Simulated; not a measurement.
## Gaps and decay in SnS2/ZnCl2 stacks

Wanted: band edges and complex bands along the stacking of SnS2/ZnCl2. The crystals are SnS2 1T layers and ZnCl2 1T layers, on a common net of side 3.68 Å (+0.0 % and +2.2 % against typed lattice constants near PBE's). Layer spacings come from each crystal relaxed along the normal on that net, and the joins take the mean spacing. The stacks are then relaxed. The first steps treat the bulk crystals alone.

Calculated with an electronic-structure code; PBE+D3(BJ) DFT, plane waves, PAW files, in the first sound run; inputs show where later runs differ.

### Step 1. The structure

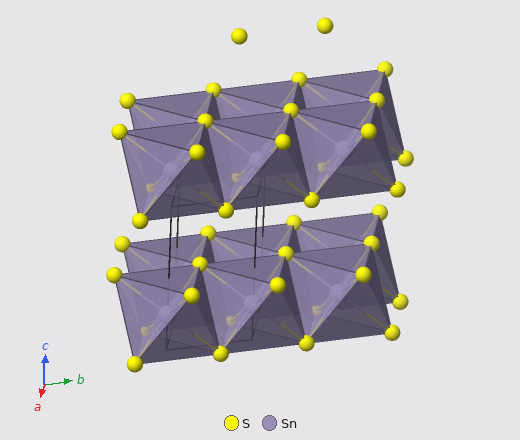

The starting structure, seen slightly off an axis (sulfur yellow, tin purple). 1×2×2 cells are drawn. Bonds to atoms that aren't drawn are left out. Some periodic images of atoms are drawn too.

### Step 2. Relaxing along the normal, strain 0, crystal SnS2 1T layers

The crystal is held to the common net and relaxed along the normal.

Input file input.yaml:

```yaml
crystal:
  lattice:
    - [3.68, 0.0, 0.0]
    - [-1.84, 3.1869734859, 0.0]
    - [0.0, 0.0, 5.9]
  atoms:
    - { symbol: S, position: [0.3333333333, 0.6666666667, 0.0] }
    - { symbol: Sn, position: [0.0, 0.0, 0.2508474576] }
    - { symbol: S, position: [0.6666666667, 0.3333333333, 0.5016949153] }
kpoints:
  mp_grid: { grid: [8, 8, 4] }
scf:
  occupations: { method: fixed }
  max_iter: 120
hamiltonian:
  xc: pbe
  dispersion: d3bj
output: {}
relax:
  f_tol: 0.01
  max_steps: 40
  cell: { fix: [a, b, angles] }
```

Command:

```console
$ dft run input.yaml --threads 4 --pin off --max-ram 8192MiB --backend cpu --events-out ev --progress --plain --runs-dir out
```

Numbers of over 12 decimals in the logs are rounded to 6 here.

The program printed:

```text
Engine: dft, x86_64-unknown-linux-gnu
Pseudopotentials: kind: paw
Pseudopotential: S, paw, valence charge 6, recommended cutoff 420 eV (normal), S.paw
Pseudopotential: Sn, paw, valence charge 14, recommended cutoff 420 eV (normal), Sn.paw
Functional definition: PBE
  parameter kappa = 0.804
  parameter beta = 0.066725
  exchange = pbe_x(kappa = kappa, mu = beta*pi^2/3)
  correlation = pbe_c(beta = beta)
Crystal: 3 atoms, lattice volume = 69.196 Å³
Basis set: ecut = 420 eV, 1387 PW (Γ), exchange–correlation on 50×50×80 points (8 copies of the dense FFT grid, shifted against one another)
Bands: 17, of which v1, the nominal top of the filled ones, is band 13 counted from 1 (12 counted from 0)
Symmetry: 12 space group operations
Space group: P-3m1 (ITA 164), of the structure as read, at distance tolerance 4.1e-5 Å
k-points: 35 of 256
Non-local potential: S, projectors of the file, l = 0: 2, l = 1: 2, l = 2: 2
Non-local potential: Sn, projectors of the file, l = 0: 2, l = 1: 2, l = 2: 2, l = 3: 2
PAW form: soft (Blöchl's): semilocal exchange-correlation on the pseudo side does not see the compensation charge
PAW one-centre angular grid: S, 110 points (default); XC on 64 Gauss nodes
PAW one-centre angular grid: Sn, 590 points (default); XC on 64 Gauss nodes
Initial density: superposition of atomic densities (neutral atoms: chi_scale 0, normalization atom), corrected by the library's trained network
Initial wavefunctions: pseudopotential atomic-orbital guess
Functional: x = pbe(κ = 0.804, μ = 0.219515), c = pbe(β = 0.066725)
SCF iter   1: F=—  HF=-7830.396985 eV  |F-HF|=—  |Δ(HF+E_count)|=         —  Δρ=1.11e-3  dr2=4.86e-4  ethr=1.77e-3  ⟨swp⟩=5.0  Hψ=2793  notcnv=0  defer=66
preconditioner: auto → Resta (q_TF=auto, 2.318 Å⁻¹)  ε∞=3.0  [insulator: Δε(μ)=1.378 eV  Ē_g=15.987 eV  n_scr=22 (ndim 8)  ℏωp=22.8 eV  f_vac=0.024  ε∞_Penn≈3.0]
SCF iter   2: F=—  HF=-7830.396448 eV  |F-HF|=—  |Δ(HF+E_count)|=   5.37e-4  Δρ=5.99e-4  dr2=2.22e-4  ethr=1.87e-6  ⟨swp⟩=2.0  Hψ=1400  notcnv=0  defer=70
SCF iter   3: F=—  HF=-7830.396635 eV  |F-HF|=—  |Δ(HF+E_count)|=   1.87e-4  Δρ=3.75e-4  dr2=7.86e-5  ethr=8.54e-7  ⟨swp⟩=2.0  Hψ=1120  notcnv=0  defer=70
SCF iter   4: F=—  HF=-7830.396667 eV  |F-HF|=—  |Δ(HF+E_count)|=   3.22e-5  Δρ=1.54e-4  dr2=1.37e-5  ethr=3.02e-7  ⟨swp⟩=2.2  Hψ=812  notcnv=0  defer=66
SCF iter   5: F=—  HF=-7830.396662 eV  |F-HF|=—  |Δ(HF+E_count)|=   5.00e-6  Δρ=2.43e-5  dr2=8.13e-7  ethr=5.28e-8  ⟨swp⟩=2.0  Hψ=1050  notcnv=0  defer=70
SCF iter   6: F=—  HF=-7830.396662 eV  |F-HF|=—  |Δ(HF+E_count)|=   7.58e-8  Δρ=1.74e-5  dr2=2.03e-7  ethr=3.13e-9  ⟨swp⟩=2.1  Hψ=720  notcnv=0  defer=70
SCF iter   7: F=-7830.396662 eV  HF=-7830.396662 eV  |F-HF|=2.16e-8  |Δ(HF+E_count)|=   6.78e-8  Δρ=5.78e-6  dr2=2.36e-8  ethr=3.85e-10  ⟨swp⟩=4.5  Hψ=1968  notcnv=0
SCF 1 converged in 7 iterations: F = -7830.396662 eV  dr2 = 2.36e-8
  greatest PAW one-centre occupation: 0.993 electrons in one spin orbital (limit 2), on the Sn atom at site 1 (counted from 0), in its partial waves of l = 2
relax step   1: F+E_penalty+E_count = -7830.39666153 eV  Δ(F+E_penalty+E_count) = +0.000e0 eV  max|allowed force component| = 2.913e-2 eV/Å  Δτ_max = 0.0000 Å  P = -0.692 GPa  Ω = 69.196 Å³  fix = [a, b, alpha, beta, gamma]  reactions: a -0.706, b -0.706 GPa  (7 SCF iters, dr2 threshold 1.00e-7 eV, accepted)
Crystal: 3 atoms, lattice volume = 68.386 Å³
Basis set: ecut = 420 eV, 1363 PW (Γ), exchange–correlation on 50×50×80 points (8 copies of the dense FFT grid, shifted against one another)
Initial density: handed on by an earlier stage of this run
Initial wavefunctions: those handed on with the density
iter 1 solved again at ethr=1.07e-6 eV; its pass at ethr=3.10e-3 eV (dr2=2.77e-4 eV) is discarded
SCF iter   1: F=—  HF=-7830.398554 eV  |F-HF|=—  |Δ(HF+E_count)|=         —  Δρ=7.28e-4  dr2=2.71e-4  ethr=1.07e-6  ⟨swp⟩=2.1  Hψ=3459  notcnv=0  defer=35
automatic band count: iteration 1 solves 16 bands in place of 17: the levels show a gap, and the empty bands left out lie too high to hold charge; the band table lists the bands solved (type scf.n_extra_bands for more)
preconditioner: auto → Resta (q_TF=auto, 2.322 Å⁻¹)  ε∞=3.2  [insulator: Δε(μ)=1.326 eV  Ē_g=15.526 eV  n_scr=22 (ndim 8)  ℏωp=22.9 eV  f_vac=0.020  ε∞_Penn≈3.2]
SCF iter   2: F=—  HF=-7830.398594 eV  |F-HF|=—  |Δ(HF+E_count)|=   4.05e-5  Δρ=3.78e-4  dr2=6.96e-5  ethr=1.04e-6  ⟨swp⟩=2.0  Hψ=813  notcnv=0  defer=35
SCF iter   3: F=—  HF=-7830.398604 eV  |F-HF|=—  |Δ(HF+E_count)|=   1.01e-5  Δρ=5.49e-5  dr2=2.21e-6  ethr=2.68e-7  ⟨swp⟩=2.5  Hψ=889  notcnv=0  defer=35
SCF iter   4: F=—  HF=-7830.398607 eV  |F-HF|=—  |Δ(HF+E_count)|=   2.64e-6  Δρ=1.59e-5  dr2=3.01e-7  ethr=1.15e-9  ⟨swp⟩=5.5  Hψ=2272  notcnv=0
SCF iter   5: F=-7830.398607 eV  HF=-7830.398607 eV  |F-HF|=4.03e-8  |Δ(HF+E_count)|=   2.11e-7  Δρ=5.37e-6  dr2=2.68e-8  ethr=1.15e-9  ⟨swp⟩=5.0  Hψ=2021  notcnv=0
SCF 2 converged in 5 iterations: F = -7830.398607 eV  dr2 = 2.68e-8
relax step   2: F+E_penalty+E_count = -7830.39860715 eV  Δ(F+E_penalty+E_count) = -1.946e-3 eV  max|allowed force component| = 2.620e-2 eV/Å  Δτ_max = 0.0107 Å  P = -0.298 GPa  Ω = 68.386 Å³  energy of the carried Pulay correction = +2.074e-4 eV  fix = [a, b, alpha, beta, gamma]  reactions: a -0.432, b -0.432 GPa  (5 SCF iters, dr2 threshold 3.00e-7 eV, accepted)
Crystal: 3 atoms, lattice volume = 67.752 Å³
Basis set: ecut = 420 eV, 1339 PW (Γ), exchange–correlation on 50×50×80 points (8 copies of the dense FFT grid, shifted against one another)
iter 1 solved again at ethr=8.48e-7 eV; its pass at ethr=3.10e-3 eV (dr2=2.20e-4 eV) is discarded
SCF iter   1: F=—  HF=-7830.399031 eV  |F-HF|=—  |Δ(HF+E_count)|=         —  Δρ=7.22e-4  dr2=2.10e-4  ethr=8.48e-7  ⟨swp⟩=2.1  Hψ=3461  notcnv=0  defer=35
automatic band count: iteration 1 solves 16 bands in place of 17: the levels show a gap, and the empty bands left out lie too high to hold charge; the band table lists the bands solved (type scf.n_extra_bands for more)
preconditioner: auto → Resta (q_TF=auto, 2.326 Å⁻¹)  ε∞=3.2  [insulator: Δε(μ)=1.269 eV  Ē_g=15.522 eV  n_scr=22 (ndim 8)  ℏωp=23.0 eV  f_vac=0.017  ε∞_Penn≈3.2]
SCF iter   2: F=—  HF=-7830.399011 eV  |F-HF|=—  |Δ(HF+E_count)|=   2.00e-5  Δρ=3.91e-4  dr2=5.73e-5  ethr=8.07e-7  ⟨swp⟩=2.0  Hψ=746  notcnv=0  defer=23
SCF iter   3: F=—  HF=-7830.399045 eV  |F-HF|=—  |Δ(HF+E_count)|=   3.39e-5  Δρ=5.21e-5  dr2=2.99e-6  ethr=2.20e-7  ⟨swp⟩=2.7  Hψ=954  notcnv=0  defer=21
SCF iter   4: F=—  HF=-7830.399046 eV  |F-HF|=—  |Δ(HF+E_count)|=   1.45e-6  Δρ=1.89e-5  dr2=3.07e-7  ethr=1.15e-8  ⟨swp⟩=2.1  Hψ=776  notcnv=0  defer=2
SCF iter   5: F=-7830.399047 eV  HF=-7830.399047 eV  |F-HF|=2.86e-8  |Δ(HF+E_count)|=   5.33e-7  Δρ=4.31e-6  dr2=1.57e-8  ethr=1.65e-10  ⟨swp⟩=5.2  Hψ=2141  notcnv=0
SCF 3 converged in 5 iterations: F = -7830.399047 eV  dr2 = 1.57e-8
relax step   3: F+E_penalty+E_count = -7830.39904667 eV  Δ(F+E_penalty+E_count) = -4.395e-4 eV  max|allowed force component| = 1.788e-2 eV/Å  Δτ_max = 0.0165 Å  P = -0.301 GPa  Ω = 67.752 Å³  energy of the carried Pulay correction = +3.713e-4 eV  fix = [a, b, alpha, beta, gamma]  reactions: a -0.433, b -0.433 GPa  (5 SCF iters, dr2 threshold 4.29e-8 eV, accepted)
[...]
relax step   4: F+E_penalty+E_count = -7830.39906914 eV  Δ(F+E_penalty+E_count) = -2.246e-5 eV  max|allowed force component| = 1.840e-4 eV/Å  Δτ_max = 0.0051 Å  P = -0.280 GPa  Ω = 67.927 Å³  energy of the carried Pulay correction = +3.260e-4 eV  fix = [a, b, alpha, beta, gamma]  reactions: a -0.419, b -0.419 GPa  (5 SCF iters, dr2 threshold 2.00e-8 eV, accepted)
Initial wavefunctions: pseudopotential atomic-orbital guess (no wavefunctions were taken with the density)
iter 1 solved again at ethr=3.02e-7 eV; its pass at ethr=3.10e-3 eV (dr2=7.85e-5 eV) is discarded
SCF iter   1: F=—  HF=-7830.398743 eV  |F-HF|=—  |Δ(HF+E_count)|=         —  Δρ=1.85e-5  dr2=3.21e-8  ethr=3.02e-7  ⟨swp⟩=3.4  Hψ=4474  notcnv=0  defer=70
eigensolver tolerance schedule: the retry pair's looser diagonalisation over-reported the residual by 2441.85 of it (diagonalisation noise at 0.31 of the residual, at the tolerance the schedule requests for it); recorded, not acted on — ethr = c·dr2/N_el stays at c = 1.0e-1
preconditioner: auto → Resta (q_TF=auto, 2.325 Å⁻¹)  ε∞=3.1  [insulator: Δε(μ)=1.287 eV  Ē_g=16.020 eV  n_scr=22 (ndim 8)  ℏωp=23.0 eV  f_vac=0.019  ε∞_Penn≈3.1]
SCF iter   2: F=—  HF=-7830.398788 eV  |F-HF|=—  |Δ(HF+E_count)|=   4.49e-5  Δρ=9.62e-6  dr2=8.87e-9  ethr=1.24e-10  ⟨swp⟩=2.5  Hψ=1113  notcnv=0  defer=65
SCF iter   3: F=—  HF=-7830.398788 eV  |F-HF|=—  |Δ(HF+E_count)|=   4.33e-8  Δρ=1.18e-6  dr2=5.39e-10  ethr=3.41e-11  ⟨swp⟩=2.0  Hψ=1050  notcnv=0  defer=65
SCF iter   4: F=—  HF=-7830.398788 eV  |F-HF|=—  |Δ(HF+E_count)|=  2.53e-10  Δρ=2.58e-7  dr2=3.39e-11  ethr=2.07e-12  ⟨swp⟩=2.0  Hψ=1050  notcnv=0  defer=65
SCF iter   5: F=-7830.398788 eV  HF=-7830.398788 eV  |F-HF|=5.46e-12  |Δ(HF+E_count)|=  5.64e-11  Δρ=8.24e-8  dr2=8.69e-12  ethr=1.00e-12  ⟨swp⟩=6.2  Hψ=2614  notcnv=0
SCF 5 converged in 5 iterations: F = -7830.398788 eV  dr2 = 8.69e-12
relax step   5: F+E_penalty+E_count = -7830.39878826 eV  Δ(F+E_penalty+E_count) = +2.809e-4 eV  max|allowed force component| = 3.220e-4 eV/Å  Δτ_max = 0.0000 Å  P = -0.281 GPa  Ω = 67.927 Å³  fix = [a, b, alpha, beta, gamma]  reactions: a -0.418, b -0.418 GPa  stress off target by 4.72e-3 GPa on what of the cell is left free  SCF on the basis re-selected at this cell (its energy is not comparable with the rows above)  (5 SCF iters)
basis re-selected at this cell: Δ(F+E_penalty+E_count) = +2.809e-4 eV, ΔP = -0.000 GPa vs the last step (what re-selecting the basis moved, of the pressure what is left beyond the Pulay correction that the steps carried, after the strain that the cell walked since its last selection, with what the two solves' SCF thresholds leave and, on support functions, any second-order correction that the steps lacked; it is no m [...]
SCF converged after 5 iterations
Free energy (F): -7830.398788 eV
Harris-Foulkes:  -7830.398788 eV  (|F-HF|=5.46e-12)
Internal energy: -7830.398788 eV  (E = F + TS)
E sigma→0 (E₀):  -7830.398788 eV
Fermi energy:    6.668252 eV
--- Per-component energies (eV) ---
  E_band       = -117.973845
  E_kinetic    = 400.402078
  E_local      = -1539.832223  (includes V_loc(G=0)·N_el)
  E_nonlocal   = 26.998940
  E_hartree    = 819.007393
  E_xc         = -574.705158
  E_vxc        = -268.746737  (∫ρ·V_xc dr)
  E_paw        = -5343.149122  (= ΣΔE_a)
  E_vpaw       = -374.810780  (= ΣTr[D̂ρ^β])
  E_aug_tail   = 0.000003  (compensation charges beyond the density's cutoff)
  E_ewald      = -1618.139346
  E_disp       = -0.981352  (pairwise vdW)
  E_smearing   = -0.000000  (= −TS)
  E_closure    = -0.000000  (closes the sum)
  Σ components = -7830.398788   (vs F -7830.398788, Δ=0.00e0)
--- Forces (eV/Å), atoms counted from 1 ---
  atom   1  S      0.00000000     0.00000000    -0.00032200
  atom   2  Sn     0.00000000    -0.00000000     0.00000000
  atom   3  S      0.00000000    -0.00000000     0.00032200
  max |Σ_I F_I| component: 1.18e-30 eV/Å
--- Stress (GPa, compression-positive) ---
       -0.418417      -0.000000       0.000000
        0.000000      -0.418417      -0.000000
       -0.000000      -0.000000      -0.004722
  P = ⅓ Tr σ = -0.2805 GPa (-2.805 kbar)
--- Relaxed structure (4 steps of the walk, 4 accepted, 1 SCFs on fresh bases) ---
  F+E_penalty+E_count = -7830.39878826 eV   max|allowed force component| = 3.220e-4 eV/Å   (the final SCF, on the basis selected at the relaxed cell)
  cell:  # Å, volume = 67.9273 Å³
    - [3.680000, 0, 0]
    - [-1.840000, 3.186973, 0]
    - [0, 0, 5.791856]
  atoms:
    - { symbol: S, position: [0.333333, 0.666667, -0.00373582] }
    - { symbol: Sn, position: [0, 0, 0.250847] }
    - { symbol: S, position: [0.666667, 0.333333, 0.505431] }
```

The job ended after 2.9 s (4 threads of Intel Xeon 6975P-C (Granite Rapids), shared host; peak memory 0.44 GiB).

Step by step:

| step | energy less that of the first step (eV) | largest force component (eV/Å) | pressure (GPa) | volume (Å³) |
| --- | --- | --- | --- | --- |
| 1 | 0.0000 | 0.0291 | -0.69 | 69.20 |
| 2 | -0.0019 | 0.0262 | -0.30 | 68.39 |
| 3 | -0.0024 | 0.0179 | -0.30 | 67.75 |
| 4 | -0.0024 | 0.0002 | -0.28 | 67.93 |
| 5* | -0.0021 | 0.0003 | -0.28 | 67.93 |

Relaxation steps marked * repeat the geometry before them on a plane-wave basis chosen anew for their cell, so energy and pressure can jump there.

The run keeps the 12 symmetry operations that it works with, so distortions that break them were not tested.

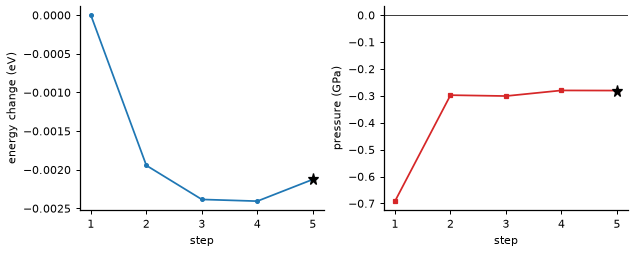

Energy and pressure along the relaxation. Stars mark steps on a basis chosen anew.

| conventional cell, symmetrised | before | after | change |
| --- | --- | --- | --- |
| a (Å) | 3.680 | 3.680 | -0.0 % |
| b (Å) | 3.680 | 3.680 | -0.0 % |
| c (Å) | 5.900 | 5.792 | -1.8 % |
| volume (Å³/atom) | 23.07 | 22.64 | -1.8 % |

The atoms that moved most (Å, as changes of fractional coordinates times the final cell):

| atom | dx | dy | dz | length |
| --- | --- | --- | --- | --- |
| S3 | 0.000 | 0.000 | 0.022 | 0.022 |
| S1 | 0.000 | 0.000 | -0.022 | 0.022 |

Final coordinates:

```xyz
3
Lattice="3.6800 0.0000 0.0000 -1.8400 3.1870 0.0000 0.0000 0.0000 5.7919" Properties=species:S:1:pos:R:3 pbc="T T T"
S     0.0000    2.1246   -0.0216
Sn    0.0000    0.0000    1.4529
S     1.8400    1.0623    2.9274
```

Numbers from this step:

| Item | Value |
| --- | --- |
| free energy | -7830.3988 eV |
| Fermi energy | 6.668 eV |
| pressure | -0.2805 GPa |

The relaxation ends with a largest force component of 3.2e-4 eV/Å.

### Step 3. Band edges, strain 0, crystal SnS2 1T layers

This step: PBE DFT, plane waves, PAW files.

The band edges of this cell are searched, off the mesh as well.

Input file input.yaml:

```yaml
crystal:
  lattice:
    - [3.68, 0.0, 0.0]
    - [-1.84, 3.1869734859, 0.0]
    - [0.0, 0.0, 5.7918563151]
  atoms:
    - { symbol: S, position: [0.3333333333, 0.6666666667, -0.0037358161] }
    - { symbol: Sn, position: [0.0, 0.0, 0.2508474576] }
    - { symbol: S, position: [0.6666666667, 0.3333333333, 0.5054307314] }
kpoints:
  mp_grid: { grid: [8, 8, 4] }
  band_path: { path: [VBM, CBM], npoints: 24 }
scf:
  occupations: { method: fixed }
  max_iter: 120
hamiltonian:
  xc: pbe
output:
  eigenvalues: true
checkpoint:
  write: SnS2.run
  compress: false
  write_wavefunctions: false
```

The program printed:

```text
[...]
Crystal: 3 atoms, lattice volume = 67.927 Å³
Basis set: ecut = 420 eV, 1339 PW (Γ)
Bands: 17, of which v1, the nominal top of the filled ones, is band 13 counted from 1 (12 counted from 0)
Symmetry: 12 space group operations
[...]
k-points: 35 of 256
[...]
SCF iter   1: F=—  HF=-7829.417966 eV  |F-HF|=—  |Δ(HF+E_count)|=         —  Δρ=1.11e-3  dr2=5.29e-4  ethr=1.77e-3  ⟨swp⟩=5.0  Hψ=2789  notcnv=0  defer=66
[...]
SCF iter   7: F=-7829.417480 eV  HF=-7829.417480 eV  |F-HF|=1.89e-8  |Δ(HF+E_count)|=   9.58e-8  Δρ=5.47e-6  dr2=2.12e-8  ethr=3.85e-10  ⟨swp⟩=6.1  Hψ=2523  notcnv=0
SCF 1 converged in 7 iterations: F = -7829.417480 eV  dr2 = 2.12e-8
[...]
NSCF: frozen V_eff on 34 k-points
[...]
SCF converged after 7 iterations
Free energy (F): -7829.417480 eV
[...]
Internal energy: -7829.417480 eV  (E = F + TS)
E sigma→0 (E₀):  -7829.417480 eV
Fermi energy:    6.668282 eV
[...]
--- Band table (eV; the first three rows and the last of 35) ---
  k-point 0: bands = [... 9 lower, 5.8788, 6.1131, 6.1131, 6.6683, 8.2936, 10.1060, 11.9021, 11.9021]
  k-point 1: bands = [... 9 lower, 5.8125, 5.8125, 6.2100, 6.2100, 9.0439, 10.1510, 11.7426, 11.7426]
  k-point 2: bands = [... 9 lower, 5.7696, 5.7696, 6.2844, 6.2844, 9.5311, 10.1822, 11.5945, 11.5945]
  k-point 34: bands = [... 9 lower, 2.6547, 3.3571, 6.1832, 6.2942, 9.3701, 11.8561, 11.9862, 13.3297]
```

The job ended after 2.3 s (4 threads; peak memory 0.38 GiB; 6.6 s of CPU time).

This step gave:

```yaml
free_energy: -7829.4175 eV
gap_on_the_k_mesh: 1.287 eV
gap_on_path: 1.191 eV, by band count; negative where bands overlap
edge_places_on_path: 0, 0.9620 1/A along the path
```

The electronic bands at the labelled points (eV, zero at the Fermi level (highest filled level under fixed occupations); v1 is the highest filled band, c1 the lowest empty one):

| point | v4 | v3 | v2 | v1 | c1 | c2 | c3 | c4 |
| --- | --- | --- | --- | --- | --- | --- | --- | --- |
| VBM | -1.19 | -0.58 | -0.51 | 0.01 | 2.04 | 3.78 | 5.04 | 5.36 |
| CBM | -2.50 | -2.15 | -0.89 | -0.71 | 1.20 | 4.54 | 6.15 | 6.42 |

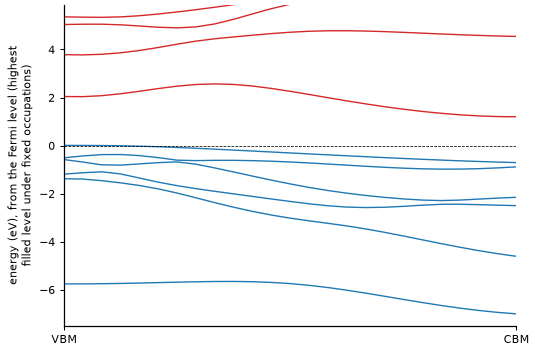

Electronic bands along the path; lines of filled and empty bands in two colours.

The searched edges give 1.19 eV, under the 1.29 eV of the mesh, which misses an edge.

(Continued in part 2 of 5.)

[Logs are printed without paths, hosts, clocks, repeated set-up lines and the standing remarks that a program may print on its own settings, such as how far it seeks lower states.]

[Hosts, paths, dates, database ids (printed as entryN), source tags and the programs' standing remarks are cut or masked in the printed files.]
